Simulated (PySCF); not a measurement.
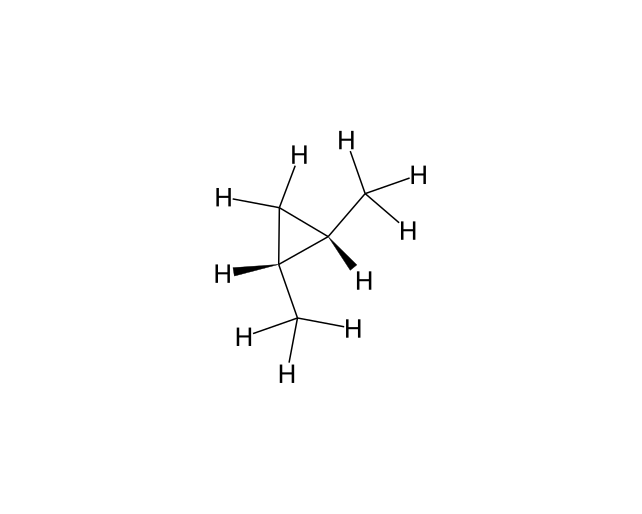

Simulated data, not a measurement (program: PySCF).

### Transcribe the drawing into SMILES.

C[C@@H]1C[C@@H]1C

### What is the molecular formula?

C5H10.

### An optimisation with GFN2-xTB gave a structure of which point group?

Cs.

The TDDFT wB97X-D/def2-SVPD run behind this (15 atoms in its input) needed 21 s (wall time) on one thread (processor not recorded).
